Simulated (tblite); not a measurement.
## Run report: C6H9FSSi, geometry relaxation

System: C6H9FSSi, SMILES CSC1=CC=C(CF)[SiH2]1.
Method: GFN2-xTB geometry optimisation, gas phase (tblite 0.8.0).

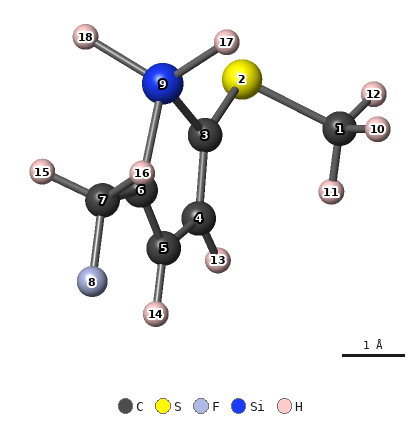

**Figure 1.** The starting structure (ball-and-stick view, seen at a tilt; atoms are numbered from 1 in the order of the input).

## Input file
```
{"job": {"xc": "GFN2-xTB", "basis": "xTB", "kind": "relax"}, "charge": 0, "multiplicity": 1}
C     -3.472600    -0.136400    -0.081400
S     -2.322800    -1.290100    -0.843700
C     -0.815600    -0.500900    -0.564500
C     -0.509200     0.784700    -0.877000
C      0.854900     1.172800    -0.544400
C      1.626600     0.210400    -0.017500
C      3.048500     0.277400     0.411000
F      3.566200     1.525800     0.219000
Si     0.669800    -1.408800     0.166600
H     -3.209200     0.069300     0.962300
H     -3.514600     0.803500    -0.641600
H     -4.486400    -0.575500    -0.090400
H     -1.191000     1.487700    -1.317900
H      1.206800     2.182200    -0.751900
H      3.664400    -0.416800    -0.152400
H      3.147700     0.051400     1.493200
H      0.500400    -1.762400     1.600200
H      1.227300    -2.467900    -0.712200
```

The first line tells a small driver script what to run in tblite; the rest is the geometry in Å.

Hardware: 1 CPU thread, shared host.

Run as:
```bash
OMP_NUM_THREADS=1 python <driver script> task.json out
```

## Log
```
step      E/eV     max force
  0    -736.70771    1.209
  1    -736.75719    0.619
  2    -736.77651    0.275
  3    -736.78644    0.244
  4    -736.79707    0.219
  5    -736.80157    0.167
  6    -736.80537    0.133
  7    -736.80824    0.161
  8    -736.81210    0.223
  9    -736.81619    0.202
 10    -736.81993    0.126
 11    -736.82277    0.151
 12    -736.82527    0.165
 13    -736.82811    0.169
 14    -736.83142    0.154
 15    -736.83441    0.116
 16    -736.83664    0.133
 17    -736.83863    0.143
 18    -736.84093    0.112
 19    -736.84336    0.119
 20    -736.84545    0.101
 21    -736.84714    0.105
 22    -736.84880    0.103
 23    -736.85058    0.089
 24    -736.85211    0.086
 25    -736.85314    0.079
 26    -736.85398    0.085
 27    -736.85512    0.096
 28    -736.85691    0.117
 29    -736.85955    0.154
 30    -736.86298    0.152
 31    -736.86713    0.174
 32    -736.87229    0.196
 33    -736.87830    0.191
 34    -736.88412    0.158
 35    -736.88913    0.155
 36    -736.89376    0.166
 37    -736.89849    0.159
 38    -736.90257    0.130
 39    -736.90279    0.329
 40    -736.90672    0.158
 41    -736.90853    0.098
 42    -736.91056    0.081
 43    -736.91322    0.085
 44    -736.91547    0.103
 45    -736.91848    0.122
 46    -736.92125    0.115
 47    -736.92425    0.114
 48    -736.92683    0.126
 49    -736.92981    0.121
 50    -736.93297    0.121
 51    -736.93601    0.113
 52    -736.93868    0.120
 53    -736.94116    0.115
 54    -736.94313    0.118
 55    -736.94449    0.112
 56    -736.94561    0.073
 57    -736.94661    0.079
 58    -736.94745    0.074
 59    -736.94865    0.075
 60    -736.94943    0.071
 61    -736.94992    0.050
 62    -736.95030    0.047
 63    -736.95069    0.042
 64    -736.95102    0.039
 65    -736.95102    0.039
 66    -736.95116    0.033
 67    -736.95155    0.046
 68    -736.95166    0.041
 69    -736.95190    0.047
 70    -736.95211    0.050
 71    -736.95233    0.035
 72    -736.95252    0.030
 73    -736.95265    0.025
 74    -736.95276    0.026
 75    -736.95290    0.029
 76    -736.95306    0.041
 77    -736.95320    0.030
 78    -736.95330    0.020
 79    -736.95338    0.024
 80    -736.95346    0.027
 81    -736.95357    0.036
 82    -736.95371    0.032
 83    -736.95387    0.032
 84    -736.95405    0.036
 85    -736.95425    0.037
 86    -736.95448    0.038
 87    -736.95471    0.039
 88    -736.95491    0.032
 89    -736.95512    0.031
 90    -736.95536    0.047
 91    -736.95567    0.062
 92    -736.95601    0.054
 93    -736.95633    0.042
 94    -736.95661    0.042
 95    -736.95690    0.053
 96    -736.95717    0.059
 97    -736.95738    0.039
 98    -736.95751    0.022
 99    -736.95759    0.018
100    -736.95765    0.021
101    -736.95769    0.015
102    -736.95772    0.014
103    -736.95775    0.013
104    -736.95779    0.019
105    -736.95783    0.019
106    -736.95786    0.016
107    -736.95789    0.017
108    -736.95793    0.022
109    -736.95798    0.022
110    -736.95803    0.017
111    -736.95807    0.018
112    -736.95810    0.016
113    -736.95815    0.020
114    -736.95821    0.022
115    -736.95828    0.022
116    -736.95835    0.022
117    -736.95843    0.027
118    -736.95851    0.025
119    -736.95859    0.023
120    -736.95864    0.018
121    -736.95867    0.022
122    -736.95870    0.016
123    -736.95872    0.009
124    -736.95873    0.009
125    -736.95874    0.012
126    -736.95876    0.018
127    -736.95879    0.020
128    -736.95883    0.014
129    -736.95886    0.010
130    -736.95887    0.008
131    -736.95888    0.007
132    -736.95889    0.007
133    -736.95890    0.006
134    -736.95890    0.005
135    -736.95891    0.006
136    -736.95892    0.008
137    -736.95893    0.009
138    -736.95895    0.010
139    -736.95896    0.007
140    -736.95896    0.006
141    -736.95897    0.005
142    -736.95897    0.006
143    -736.95898    0.006
144    -736.95899    0.006
145    -736.95899    0.005
146    -736.95900    0.005
147    -736.95900    0.006
148    -736.95901    0.004
149    -736.95901    0.003
```

## Trajectory as extended XYZ (Å, eV, eV/Å), 12 frames, from step=0 to step=149
```
18
Properties=species:S:1:pos:R:3:forces:R:3 step=0 energy=-736.70771
C    -3.4726   -0.1364   -0.0814   -1.0050   0.6180   0.2620
S    -2.3228   -1.2901   -0.8437   -0.6450  -0.6010  -0.0800
C    -0.8156   -0.5009   -0.5645    0.5980   0.7480  -0.2720
C    -0.5092    0.7847   -0.8770    0.2430  -0.7360   0.4830
C     0.8549    1.1728   -0.5444    0.1180   0.1800  -0.1140
C     1.6266    0.2104   -0.0175    0.0840  -0.4330   0.2380
C     3.0485    0.2774    0.4110   -0.4260   0.3290   0.3410
F     3.5662    1.5258    0.2190    0.3400   0.3470   0.0000
Si    0.6698   -1.4088    0.1666    0.2490  -0.1200   0.0370
H    -3.2092    0.0693    0.9623    0.1360  -0.1280  -0.3020
H    -3.5146    0.8035   -0.6416    0.0880  -0.1970   0.1030
H    -4.4864   -0.5755   -0.0904    0.5650   0.0300  -0.1060
H    -1.1910    1.4877   -1.3179   -0.0900   0.1120  -0.0170
H     1.2068    2.1822   -0.7519   -0.1260  -0.2460   0.0650
H     3.6644   -0.4168   -0.1524    0.1650  -0.2040  -0.1760
H     3.1477    0.0514    1.4932   -0.0510   0.0770  -0.3500
H     0.5004   -1.7624    1.6002   -0.0110  -0.0020  -0.4510
H     1.2273   -2.4679   -0.7122   -0.2310   0.2260   0.3380
18
Properties=species:S:1:pos:R:3:forces:R:3 step=13 energy=-736.82811
C    -3.5139   -0.0937   -0.0906   -0.0580   0.0560   0.0150
S    -2.3757   -1.3131   -0.8258    0.0860   0.0750   0.0300
C    -0.8052   -0.5433   -0.6065   -0.0330   0.0140   0.0210
C    -0.5030    0.7463   -0.8444    0.0040  -0.0520   0.0630
C     0.8634    1.1343   -0.5292   -0.0580   0.0140   0.0030
C     1.6515    0.1871    0.0067    0.0050   0.0530  -0.0330
C     3.0754    0.3295    0.4087    0.0070   0.0090   0.0140
F     3.6053    1.5826    0.2082   -0.1340   0.0770  -0.0680
Si    0.6925   -1.4352    0.1478   -0.0850   0.0710  -0.0700
H    -3.2057    0.0925    0.9343    0.0080   0.0220  -0.0190
H    -3.5322    0.8308   -0.6589    0.0580  -0.0290  -0.0480
H    -4.5000   -0.5491   -0.1041    0.0420  -0.0160  -0.0150
H    -1.1893    1.4846   -1.2409    0.0500  -0.0930   0.0610
H     1.1812    2.1480   -0.7338    0.0370  -0.0590   0.0480
H     3.7033   -0.3611   -0.1640    0.0510  -0.0690  -0.0190
H     3.1967    0.1179    1.4785   -0.0030  -0.0280   0.0070
H     0.4440   -1.8196    1.5352   -0.0160  -0.0180   0.0290
H     1.2028   -2.5323   -0.6637    0.0390  -0.0260  -0.0190
18
Properties=species:S:1:pos:R:3:forces:R:3 step=27 energy=-736.85512
C    -3.5091   -0.0495   -0.1280    0.0300  -0.0180  -0.0270
S    -2.3766   -1.3274   -0.7683   -0.0510  -0.0370   0.0000
C    -0.8055   -0.5802   -0.5822   -0.0230  -0.0250   0.0330
C    -0.5130    0.7185   -0.7691   -0.0020  -0.0300   0.0100
C     0.8536    1.0895   -0.4780    0.0420   0.0240   0.0360
C     1.6582    0.1301    0.0085    0.0490  -0.0070   0.0220
C     3.0829    0.3530    0.3757    0.0020  -0.0130   0.0030
F     3.4935    1.6441    0.1230    0.0020  -0.0610   0.0150
Si    0.6968   -1.4915    0.1346    0.0560   0.0380   0.0130
H    -3.2117    0.1926    0.8870   -0.0090   0.0310   0.0180
H    -3.4994    0.8363   -0.7524    0.0160   0.0000  -0.0670
H    -4.4948   -0.5012   -0.1370   -0.0330   0.0130   0.0110
H    -1.2053    1.4701   -1.1147   -0.0500  -0.0010   0.0060
H     1.1900    2.0998   -0.6476   -0.0390   0.0850  -0.0230
H     3.7570   -0.3030   -0.1917   -0.0490   0.0100   0.0380
H     3.2340    0.1846    1.4512    0.0400  -0.0080  -0.0520
H     0.4038   -1.8780    1.5174    0.0410  -0.0100  -0.0330
H     1.2369   -2.5815   -0.6710   -0.0250   0.0090  -0.0030
18
Properties=species:S:1:pos:R:3:forces:R:3 step=40 energy=-736.90672
C    -3.4775    0.0337   -0.3051   -0.0400   0.0380  -0.0290
S    -2.4074   -1.4292   -0.4572    0.0250   0.0560   0.0150
C    -0.8396   -0.6706   -0.3677    0.0100   0.0490   0.0630
C    -0.6078    0.6483   -0.5143    0.0550  -0.0020   0.0050
C     0.7587    1.0704   -0.2925    0.0050   0.0210  -0.0860
C     1.6448    0.1227    0.0618   -0.0430   0.0710  -0.0520
C     3.0940    0.3658    0.2991   -0.0750  -0.0120   0.0070
F     3.4696    1.6519   -0.0230    0.0140  -0.0750   0.0400
Si    0.7650   -1.5450    0.1513    0.0030   0.0580  -0.0120
H    -3.1947    0.5716    0.5977   -0.0790  -0.0370  -0.0360
H    -3.3555    0.6682   -1.1784   -0.0780  -0.0430  -0.0210
H    -4.5025   -0.3140   -0.2430    0.0000  -0.0530   0.0300
H    -1.3509    1.3816   -0.7959    0.1370  -0.0270   0.0740
H     1.0110    2.1122   -0.4310    0.0570  -0.0230   0.0240
H     3.7061   -0.3072   -0.3139    0.0240   0.0330   0.0030
H     3.3519    0.2165    1.3572    0.0090   0.0340  -0.0460
H     0.6727   -2.0415    1.5212   -0.0110  -0.0650   0.0240
H     1.2533   -2.5290   -0.8088   -0.0160  -0.0250  -0.0020
18
Properties=species:S:1:pos:R:3:forces:R:3 step=54 energy=-736.94313
C    -3.5582    0.0167   -0.3708    0.0600   0.0040  -0.0300
S    -2.3915   -1.3869   -0.3180   -0.0600   0.0530   0.0330
C    -0.8361   -0.6101   -0.2494   -0.0020  -0.0550   0.0400
C    -0.5873    0.6998   -0.4287    0.0010  -0.0440   0.0440
C     0.7939    1.0961   -0.2691    0.0490   0.0080  -0.0860
C     1.6750    0.1323    0.0452    0.0080  -0.0500   0.0600
C     3.1276    0.3459    0.2753    0.0140  -0.0130   0.0020
F     3.5279    1.6279   -0.0249    0.0100   0.0110   0.0140
Si    0.7809   -1.5239    0.1726   -0.0350  -0.0710  -0.0060
H    -3.3422    0.6972    0.4504   -0.0120  -0.0740  -0.0470
H    -3.4858    0.5292   -1.3276    0.0130  -0.0460   0.0430
H    -4.5480   -0.4123   -0.2546    0.0050  -0.0040   0.0020
H    -1.3309    1.4421   -0.6673   -0.0080   0.0490  -0.0140
H     1.0712    2.1262   -0.4247    0.0260   0.0830   0.0290
H     3.7400   -0.3240   -0.3416   -0.0370   0.0020  -0.0070
H     3.3763    0.1782    1.3319    0.0400   0.0220  -0.0060
H     0.7851   -2.1378    1.5042   -0.0390   0.0960  -0.0560
H     1.1935   -2.4902   -0.8453   -0.0330   0.0300  -0.0170
18
Properties=species:S:1:pos:R:3:forces:R:3 step=67 energy=-736.95155
C    -3.5701    0.0018   -0.4021   -0.0070   0.0110   0.0100
S    -2.3968   -1.3797   -0.2343    0.0160  -0.0110   0.0020
C    -0.8430   -0.5974   -0.1982    0.0210   0.0290  -0.0010
C    -0.5850    0.7106   -0.3847    0.0040   0.0010  -0.0080
C     0.8047    1.0987   -0.2512   -0.0330   0.0300   0.0120
C     1.6822    0.1297    0.0593   -0.0090  -0.0020  -0.0150
C     3.1397    0.3378    0.2667   -0.0090   0.0010  -0.0090
F     3.5385    1.6200   -0.0350    0.0110   0.0100  -0.0070
Si    0.7777   -1.5219    0.1689   -0.0060   0.0020   0.0090
H    -3.3785    0.7325    0.3785   -0.0040  -0.0130  -0.0060
H    -3.4821    0.4513   -1.3869    0.0240  -0.0080   0.0020
H    -4.5595   -0.4268   -0.2763    0.0110  -0.0050  -0.0110
H    -1.3244    1.4628   -0.6138    0.0130  -0.0060   0.0080
H     1.0847    2.1331   -0.3921   -0.0050  -0.0180   0.0090
H     3.7314   -0.3326   -0.3677    0.0110  -0.0030  -0.0180
H     3.4155    0.1682    1.3156    0.0040  -0.0090   0.0080
H     0.8041   -2.1232    1.5003   -0.0190  -0.0100  -0.0020
H     1.1520   -2.4585   -0.8898   -0.0220   0.0010   0.0170
18
Properties=species:S:1:pos:R:3:forces:R:3 step=81 energy=-736.95357
C    -3.5613   -0.0071   -0.4062   -0.0040   0.0000  -0.0010
S    -2.3855   -1.3834   -0.2245   -0.0210  -0.0090  -0.0070
C    -0.8420   -0.5871   -0.1897    0.0010   0.0060  -0.0090
C    -0.5868    0.7208   -0.3764    0.0040   0.0020  -0.0030
C     0.8026    1.1070   -0.2443    0.0140  -0.0020   0.0170
C     1.6803    0.1346    0.0565    0.0270  -0.0230   0.0070
C     3.1406    0.3375    0.2555    0.0030  -0.0010  -0.0030
F     3.5426    1.6209   -0.0392   -0.0060  -0.0070  -0.0020
Si    0.7726   -1.5160    0.1759    0.0220   0.0040   0.0090
H    -3.3836    0.7171    0.3832   -0.0200   0.0040  -0.0050
H    -3.4509    0.4476   -1.3864    0.0060   0.0000   0.0050
H    -4.5514   -0.4391   -0.3037   -0.0010   0.0030  -0.0080
H    -1.3237    1.4738   -0.6064   -0.0210   0.0100   0.0080
H     1.0852    2.1412   -0.3792   -0.0060  -0.0070  -0.0040
H     3.7270   -0.3295   -0.3889   -0.0090   0.0080  -0.0010
H     3.4239    0.1586    1.3016   -0.0030  -0.0060  -0.0150
H     0.7764   -2.1224    1.5054    0.0110   0.0090   0.0070
H     1.1254   -2.4681   -0.8757    0.0030   0.0090   0.0040
18
Properties=species:S:1:pos:R:3:forces:R:3 step=94 energy=-736.95661
C    -3.5674   -0.0161   -0.4347    0.0010   0.0060  -0.0010
S    -2.3871   -1.3819   -0.2089    0.0140   0.0180   0.0140
C    -0.8453   -0.5793   -0.1600   -0.0040   0.0010   0.0080
C    -0.5880    0.7301   -0.3341   -0.0130   0.0080   0.0210
C     0.8054    1.1101   -0.2200   -0.0130  -0.0050   0.0290
C     1.6842    0.1321    0.0593    0.0030   0.0230   0.0140
C     3.1492    0.3280    0.2179    0.0310   0.0090  -0.0040
F     3.5422    1.6196   -0.0489    0.0020   0.0250  -0.0140
Si    0.7690   -1.5095    0.2073   -0.0060   0.0040  -0.0100
H    -3.4646    0.6887    0.3850   -0.0010   0.0000  -0.0020
H    -3.3865    0.4676   -1.3899   -0.0140   0.0010  -0.0030
H    -4.5555   -0.4649   -0.4207    0.0060   0.0070  -0.0130
H    -1.3269    1.4898   -0.5373   -0.0050  -0.0090  -0.0190
H     1.0899    2.1441   -0.3524   -0.0080  -0.0110  -0.0140
H     3.7107   -0.3166   -0.4686    0.0120  -0.0130  -0.0260
H     3.4747    0.1160    1.2442   -0.0270  -0.0220   0.0240
H     0.7786   -2.0772    1.5538    0.0120  -0.0150  -0.0060
H     1.1085   -2.4743   -0.8347    0.0110  -0.0260   0.0030
18
Properties=species:S:1:pos:R:3:forces:R:3 step=108 energy=-736.95793
C    -3.5692   -0.0154   -0.4499   -0.0060   0.0090  -0.0020
S    -2.3891   -1.3755   -0.1906   -0.0060  -0.0140   0.0160
C    -0.8472   -0.5759   -0.1349    0.0060   0.0080  -0.0040
C    -0.5917    0.7340   -0.3077    0.0050   0.0070   0.0020
C     0.8025    1.1144   -0.2037    0.0020  -0.0040  -0.0060
C     1.6848    0.1354    0.0606   -0.0010  -0.0050   0.0060
C     3.1533    0.3261    0.1992   -0.0080  -0.0030  -0.0030
F     3.5449    1.6220   -0.0500    0.0000  -0.0040   0.0020
Si    0.7701   -1.5073    0.2195    0.0140   0.0010   0.0050
H    -3.5047    0.6849    0.3776    0.0080   0.0010   0.0000
H    -3.3588    0.4766   -1.3945   -0.0020  -0.0010  -0.0080
H    -4.5533   -0.4720   -0.4768    0.0030   0.0020  -0.0040
H    -1.3321    1.4913   -0.5140   -0.0020  -0.0030   0.0010
H     1.0859    2.1479   -0.3433   -0.0080  -0.0100   0.0040
H     3.7011   -0.3077   -0.5095    0.0060   0.0070  -0.0010
H     3.4898    0.0909    1.2175   -0.0060   0.0000  -0.0040
H     0.7968   -2.0744    1.5666    0.0010   0.0010  -0.0010
H     1.1081   -2.4892   -0.8086   -0.0060   0.0110  -0.0030
18
Properties=species:S:1:pos:R:3:forces:R:3 step=121 energy=-736.95867
C    -3.5620   -0.0128   -0.4612   -0.0020   0.0000  -0.0020
S    -2.3967   -1.3740   -0.1426    0.0000   0.0210  -0.0050
C    -0.8514   -0.5779   -0.1057    0.0010  -0.0040   0.0020
C    -0.5966    0.7302   -0.2923   -0.0060  -0.0030   0.0030
C     0.7976    1.1119   -0.1995   -0.0030  -0.0020  -0.0060
C     1.6824    0.1341    0.0593    0.0020   0.0030   0.0000
C     3.1510    0.3262    0.1895    0.0040  -0.0040   0.0030
F     3.5377    1.6284   -0.0336   -0.0030  -0.0050   0.0040
Si    0.7705   -1.5086    0.2287    0.0060   0.0030  -0.0010
H    -3.5137    0.7049    0.3525    0.0010  -0.0030  -0.0020
H    -3.3230    0.4578   -1.4104   -0.0030  -0.0100   0.0000
H    -4.5484   -0.4630   -0.5052    0.0000  -0.0020   0.0020
H    -1.3383    1.4852   -0.5006   -0.0020   0.0070   0.0070
H     1.0770    2.1460   -0.3392    0.0040  -0.0010  -0.0030
H     3.6960   -0.2896   -0.5371    0.0010   0.0040  -0.0040
H     3.4948    0.0682    1.1995    0.0040   0.0040   0.0030
H     0.8230   -2.0824    1.5717   -0.0020  -0.0030  -0.0010
H     1.0914   -2.4784   -0.8162   -0.0030  -0.0030   0.0010
18
Properties=species:S:1:pos:R:3:forces:R:3 step=135 energy=-736.95891
C    -3.5621   -0.0135   -0.4682    0.0000   0.0010   0.0010
S    -2.3987   -1.3697   -0.1251    0.0020  -0.0040   0.0000
C    -0.8524   -0.5761   -0.0931    0.0000   0.0040   0.0000
C    -0.5971    0.7315   -0.2822    0.0010   0.0050   0.0000
C     0.7983    1.1109   -0.1989    0.0010   0.0000   0.0010
C     1.6834    0.1331    0.0596   -0.0010  -0.0010  -0.0020
C     3.1524    0.3269    0.1858    0.0000  -0.0030   0.0000
F     3.5339    1.6329   -0.0232    0.0010  -0.0030   0.0010
Si    0.7706   -1.5088    0.2321   -0.0020   0.0000   0.0000
H    -3.5184    0.7148    0.3362   -0.0030   0.0010  -0.0010
H    -3.3167    0.4436   -1.4221   -0.0040  -0.0030  -0.0030
H    -4.5481   -0.4646   -0.5119    0.0020   0.0000   0.0020
H    -1.3389    1.4886   -0.4832   -0.0010   0.0000  -0.0030
H     1.0793    2.1438   -0.3443   -0.0010   0.0000   0.0050
H     3.6965   -0.2783   -0.5503    0.0000   0.0020  -0.0050
H     3.5014    0.0584    1.1912    0.0010   0.0010   0.0030
H     0.8280   -2.0893    1.5718    0.0000   0.0010   0.0030
H     1.0798   -2.4780   -0.8169    0.0030   0.0000  -0.0010
18
Properties=species:S:1:pos:R:3:forces:R:3 step=149 energy=-736.95901
C    -3.5648   -0.0154   -0.4707    0.0010  -0.0010  -0.0010
S    -2.3983   -1.3673   -0.1196    0.0020   0.0020  -0.0020
C    -0.8521   -0.5730   -0.0906   -0.0010   0.0010   0.0000
C    -0.5958    0.7343   -0.2801    0.0000   0.0000  -0.0010
C     0.8001    1.1123   -0.1959   -0.0010  -0.0010   0.0010
C     1.6847    0.1331    0.0595   -0.0010   0.0010   0.0020
C     3.1540    0.3254    0.1846   -0.0010   0.0000  -0.0010
F     3.5352    1.6326   -0.0172    0.0020  -0.0010   0.0020
Si    0.7702   -1.5077    0.2324   -0.0010   0.0000   0.0000
H    -3.5193    0.7215    0.3256    0.0020  -0.0010   0.0000
H    -3.3252    0.4317   -1.4309    0.0000   0.0000  -0.0010
H    -4.5501   -0.4688   -0.5050    0.0000   0.0000   0.0010
H    -1.3374    1.4912   -0.4831    0.0020   0.0010   0.0010
H     1.0823    2.1455   -0.3371   -0.0030  -0.0010  -0.0010
H     3.6966   -0.2747   -0.5570   -0.0010   0.0000  -0.0010
H     3.5053    0.0507    1.1877   -0.0020   0.0000  -0.0020
H     0.8276   -2.0885    1.5719    0.0010   0.0000   0.0030
H     1.0783   -2.4767   -0.8171    0.0010  -0.0010  -0.0020
```

## Key numbers

```csv
quantity,value
outcome,converged
total energy,−736.9590 eV
wall time,1.4 s
peak memory,0.2 GiB
```

Hardware: one thread of Arm Neoverse V1. The machine was shared with other jobs.
